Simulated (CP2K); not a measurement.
**B3N3H6 (SMILES B1NBNBN1): B3LYP/6-31G(d) (spherical functions)**

Aim: the energy change on altering one bond length of B3N3H6 at B3LYP/6-31G* (spherical functions), from 2 runs. 

The calculation is run with CP2K 2026.2.

3 further runs of the same task are left out: 2 that didn't finish, 1 set aside as unsound or not needed.

### 1 The molecule

The species is B3N3H6 (12 atoms), meant as a singlet with charge 0. SMILES: `B1NBNBN1`. The shape is that of a PBE0-D4/def2-TZVP optimisation. This is one conformer, not always the lowest.

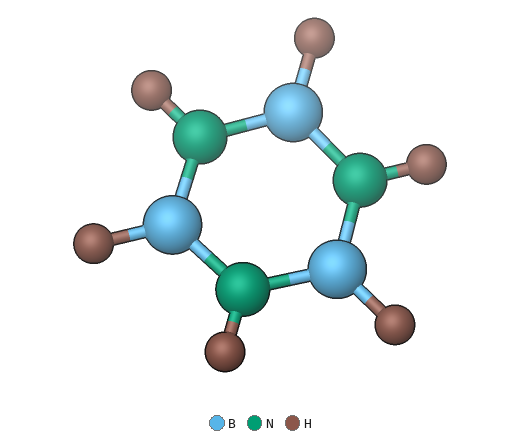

The structure, seen from a chosen angle (boron blue, nitrogen teal, hydrogen brown).

### 2 The energy at B3LYP/6-31G(d) (spherical functions)

molecule.xyz reads:

```xyz
12

B     -0.725600    -1.223220     0.253660
N      0.524170    -0.956610     0.883320
B      1.265120     0.238610     0.655490
N      0.704960     1.188460    -0.246430
B     -0.539530     0.984630    -0.909140
N     -1.229160    -0.231820    -0.636840
H     -1.326890    -2.236960     0.463830
H      0.899850    -1.642240     1.516360
H      2.313570     0.436330     1.198680
H      1.210210     2.040210    -0.423070
H     -0.986620     1.800580    -1.662600
H     -2.110080    -0.397960    -1.093280
```

mol.inp reads:

```
&GLOBAL
 PROJECT_NAME mol
 RUN_TYPE ENERGY
 PRINT_LEVEL MEDIUM
&END GLOBAL
&FORCE_EVAL
 METHOD QUICKSTEP
 &DFT
  BASIS_SET_FILE_NAME ./6_31gs.basis
  POTENTIAL_FILE_NAME POTENTIAL
  CHARGE 0
  MULTIPLICITY 1
  # Quickstep
  &QS
   METHOD GAPW
   EPS_DEFAULT 1.0E-10
  &END QS
  # real-space grids
  &MGRID
   CUTOFF 280
   REL_CUTOFF 50
   NGRIDS 4
  &END MGRID
  # cluster boundary conditions
  &POISSON
   PERIODIC NONE
   POISSON_SOLVER MULTIPOLE
  &END POISSON
  # self-consistent field
  &SCF
   SCF_GUESS ATOMIC
   EPS_SCF 1.0E-07
   MAX_SCF 150
   ADDED_MOS 3
   &DIAGONALIZATION
    ALGORITHM STANDARD
   &END DIAGONALIZATION
   &MIXING
    METHOD DIRECT_P_MIXING
    ALPHA 0.4
   &END MIXING
  &END SCF
  &XC
   &XC_FUNCTIONAL
    &HYB_GGA_XC_B3LYP
    &END HYB_GGA_XC_B3LYP
   &END XC_FUNCTIONAL
   # exact exchange
   &HF
    FRACTION 0.2
    &SCREENING
     EPS_SCHWARZ 1.0E-10
     SCREEN_ON_INITIAL_P F
    &END SCREENING
    &INTERACTION_POTENTIAL
     POTENTIAL_TYPE COULOMB
    &END INTERACTION_POTENTIAL
    &MEMORY
     MAX_MEMORY 1050
    &END MEMORY
   &END HF
  &END XC
  # extra output
  &PRINT
   &MOMENTS
    PERIODIC F
    REFERENCE COM
    MAX_MOMENT 1
   &END MOMENTS
   &MO ON
    ENERGIES T
    OCCUPATION_NUMBERS T
    NDIGITS 6
    &EACH
     QS_SCF 0
    &END EACH
    ADD_LAST NUMERIC
   &END MO
   &LOWDIN ON
   &END LOWDIN
   &HIRSHFELD OFF
   &END HIRSHFELD
   &MO_MOLDEN ON
    NDIGITS 8
   &END MO_MOLDEN
  &END PRINT
 &END DFT
 &SUBSYS
  # box in angstrom
  &CELL
   ABC [angstrom] 11.4 11.3 10.2
   PERIODIC NONE
  &END CELL
  &TOPOLOGY
   COORD_FILE_NAME molecule.xyz
   COORD_FILE_FORMAT XYZ
   &CENTER_COORDINATES
   &END CENTER_COORDINATES
  &END TOPOLOGY
  &KIND B
   BASIS_SET 6-31Gs
   POTENTIAL ALL
   LEBEDEV_GRID 194
   RADIAL_GRID 100
  &END KIND
  &KIND N
   BASIS_SET 6-31Gs
   POTENTIAL ALL
   LEBEDEV_GRID 194
   RADIAL_GRID 100
  &END KIND
  &KIND H
   BASIS_SET 6-31Gs
   POTENTIAL ALL
   LEBEDEV_GRID 194
   RADIAL_GRID 100
  &END KIND
 &END SUBSYS
&END FORCE_EVAL
```

Launch:

```
OMP_NUM_THREADS=1 cp2k.psmp -i mol.inp > mol.out 2>&1
```

The log of the run:

```text
CP2K| version string:                                       CP2K version 2026.2
[...]
 GLOBAL| Method name                                                        CP2K
[...]
 GLOBAL| Run type                                                         ENERGY
[...]
 DFT| Spin restricted Kohn-Sham (RKS) calculation                            RKS
 DFT| Multiplicity                                                             1
[...]
 DFT| Charge                                                                   0
[...]
 FUNCTIONAL| HYB_GGA_XC_B3LYP:
[...]
 QS| Method:                                                                GAPW
[...]
 QS| Density cutoff [a.u.]:                                                140.0
[...]
 QS| Relative density cutoff [a.u.]:                                        25.0
[...]
                             - Atoms:                                         12
[...]
                             - Spherical basis functions:                     96
[...]
 Number of electrons:                                                         42
[...]
     1 P_Mix/Diag. 0.40E+00    5.3     0.82550290      -243.8479407812 -2.44E+02
[...]
    14 DIIS/Diag.  0.12E-06    1.6     0.00000004      -242.6664904708 -5.97E-13
  *** SCF run converged in    14 steps ***
[...]
  Overlap energy of the core charge distribution:               0.00003421953646
  Self energy of the core charge distribution:               -200.61858740919092
  Core Hamiltonian energy:                                    -37.82252068987199
  Hartree energy:                                              75.15437999742042
  Exchange-correlation energy:                                -11.13544267972137
  Hartree-Fock Exchange energy:                                -6.77687048739635
[...]
                     Mulliken Population Analysis
 #  Atom  Element  Kind  Atomic population                           Net charge
       1     B        1          4.736946                              0.263054
       2     N        2          7.531561                             -0.531561
       3     B        1          4.736959                              0.263041
       4     N        2          7.531578                             -0.531578
       5     B        1          4.736839                              0.263161
       6     N        2          7.531584                             -0.531584
       7     H        3          1.049666                             -0.049666
       8     H        3          0.681972                              0.318028
       9     H        3          1.049543                             -0.049543
      10     H        3          0.682130                              0.317870
      11     H        3          1.049252                             -0.049252
      12     H        3          0.681971                              0.318029
[...]
  Dipole moment [Debye]
    X= -0.4417495E-02 Y=  0.4096061E-02 Z=  0.3528323E-02  Total=      0.0069815
 ENERGY| Total FORCE_EVAL ( QS ) energy [hartree]           -242.666490470835981
[...]
```

Wall time 26 s (1 thread of Arm Neoverse V2, shared host); peak memory 0.73 GiB.

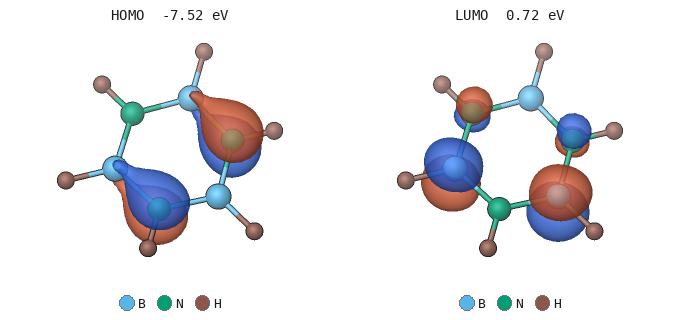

Frontier orbitals of this run, surfaces at ±0.2 Å^-3/2.

### 3 The distorted shape

mol.inp reads:

```
&GLOBAL
  PROJECT_NAME mol
  RUN_TYPE ENERGY
  PRINT_LEVEL MEDIUM
&END GLOBAL

&FORCE_EVAL
  METHOD Quickstep
  &DFT
    BASIS_SET_FILE_NAME ./6_31gs.basis
    POTENTIAL_FILE_NAME POTENTIAL
    &QS
      METHOD GAPW
      EPS_DEFAULT 1.0E-10
    &END QS
    &MGRID
      CUTOFF 280
      REL_CUTOFF 50
      NGRIDS 4
    &END MGRID
    &POISSON
      PERIODIC NONE
      POISSON_SOLVER MULTIPOLE
    &END POISSON
    &SCF
      SCF_GUESS ATOMIC
      EPS_SCF 1.0E-07
      MAX_SCF 100
      ADDED_MOS 5
      &DIAGONALIZATION
        ALGORITHM STANDARD
      &END DIAGONALIZATION
      &MIXING
        METHOD DIRECT_P_MIXING
        ALPHA 0.4
      &END MIXING
    &END SCF
    &XC
      &XC_FUNCTIONAL
        &HYB_GGA_XC_B3LYP
        &END HYB_GGA_XC_B3LYP
      &END XC_FUNCTIONAL
      &HF
        FRACTION 0.2
        &SCREENING
          EPS_SCHWARZ 1.0E-10
        &END SCREENING
        &MEMORY
          MAX_MEMORY 1050
        &END MEMORY
      &END HF
    &END XC
    &PRINT
      &MOMENTS
        PERIODIC F
        REFERENCE COM
        MAX_MOMENT 1
      &END MOMENTS
      &MO ON
        ENERGIES T
        OCCUPATION_NUMBERS T
        NDIGITS 6
        &EACH
          QS_SCF 0
        &END EACH
        ADD_LAST NUMERIC
      &END MO
      &LOWDIN ON
      &END LOWDIN
      &HIRSHFELD OFF
      &END HIRSHFELD
    &END PRINT
  &END DFT
  &SUBSYS
    &CELL
      ABC 11.4 11.8 10.2
      PERIODIC NONE
    &END CELL
    &COORD
      B     -0.424937    -0.716319     0.148569
      N      0.824833    -0.449709     0.778229
      B      1.565783     0.745511     0.550399
      N      1.005623     1.695361    -0.351521
      B     -0.238867     1.491531    -1.014231
      N     -0.928497     0.275081    -0.741931
      H     -1.326890    -2.236960     0.463830
      H      1.200513    -1.135339     1.411269
      H      2.614233     0.943231     1.093589
      H      1.510873     2.547111    -0.528161
      H     -0.685957     2.307481    -1.767691
      H     -1.809417     0.108941    -1.198371
    &END COORD
    &TOPOLOGY
      &CENTER_COORDINATES
      &END CENTER_COORDINATES
    &END TOPOLOGY
    &KIND B
      BASIS_SET 6-31Gs
      POTENTIAL ALL
      LEBEDEV_GRID 194
      RADIAL_GRID 100
    &END KIND
    &KIND N
      BASIS_SET 6-31Gs
      POTENTIAL ALL
      LEBEDEV_GRID 194
      RADIAL_GRID 100
    &END KIND
    &KIND H
      BASIS_SET 6-31Gs
      POTENTIAL ALL
      LEBEDEV_GRID 194
      RADIAL_GRID 100
    &END KIND
  &END SUBSYS
&END FORCE_EVAL
```

Launch:

```
OMP_NUM_THREADS=1 cp2k.psmp -i mol.inp -o mol.out
```

The log of the run (excerpt; [...] marks lines left out):

```text
CP2K| version string:                                       CP2K version 2026.2
[...]
 GLOBAL| Method name                                                        CP2K
[...]
 GLOBAL| Run type                                                         ENERGY
[...]
 DFT| Spin restricted Kohn-Sham (RKS) calculation                            RKS
 DFT| Multiplicity                                                             1
[...]
 DFT| Charge                                                                   0
[...]
 FUNCTIONAL| HYB_GGA_XC_B3LYP:
[...]
 QS| Method:                                                                GAPW
[...]
 QS| Density cutoff [a.u.]:                                                140.0
[...]
 QS| Relative density cutoff [a.u.]:                                        25.0
[...]
                             - Atoms:                                         12
[...]
                             - Spherical basis functions:                     96
[...]
 Number of electrons:                                                         42
[...]
     1 P_Mix/Diag. 0.40E+00    5.7     0.82320428      -243.7176637454 -2.44E+02
[...]
    15 DIIS/Diag.  0.60E-07    1.5     0.00000002      -242.5997162861  0.00E+00
  *** SCF run converged in    15 steps ***
[...]
  Overlap energy of the core charge distribution:               0.00002938183504
  Self energy of the core charge distribution:               -200.61858740919092
  Core Hamiltonian energy:                                    -38.08604423460989
  Hartree energy:                                              75.40116768032172
  Exchange-correlation energy:                                -11.04372591891265
  Hartree-Fock Exchange energy:                                -6.74975591880077
[...]
                     Mulliken Population Analysis
 #  Atom  Element  Kind  Atomic population                           Net charge
       1     B        1          4.685018                              0.314982
       2     N        2          7.535415                             -0.535415
       3     B        1          4.733035                              0.266965
       4     N        2          7.531614                             -0.531614
[...]
  Dipole moment [Debye]
    X=  0.6516197E+00 Y=  0.1109490E+01 Z= -0.2256732E+00  Total=      1.3063321
 ENERGY| Total FORCE_EVAL ( QS ) energy [hartree]           -242.599716286145622
[...]
```

Run time: 29 s. Hardware: 1 thread of Arm Neoverse V2, shared host; peak memory 0.75 GiB.

### 4 Results

Level: B3LYP/6-31G* (spherical functions).

| quantity | value |
| --- | --- |
| first shape: total energy | -242.66649 Eh |
| first shape: dipole moment | 0.01 D |
| first shape: HOMO energy | -7.52 eV |
| first shape: LUMO energy | 0.72 eV |
| first shape: HOMO–LUMO gap | 8.23 eV |
| distorted shape: total energy | -242.59972 Eh |
| distorted shape: dipole moment | 1.31 D |
| distorted shape: HOMO energy | -7.36 eV |
| distorted shape: LUMO energy | 0.46 eV |
| distorted shape: HOMO–LUMO gap | 7.82 eV |
| energy change with the B1–H7 bond stretched from 1.197 to 1.796 Å | 1.817 eV |

In words: With the B1–H7 bond stretched from 1.197 to 1.796 Å the energy rises by 1.82 eV (42 kcal/mol). The first shape isn't relaxed at this level, so the change isn't measured from a minimum.
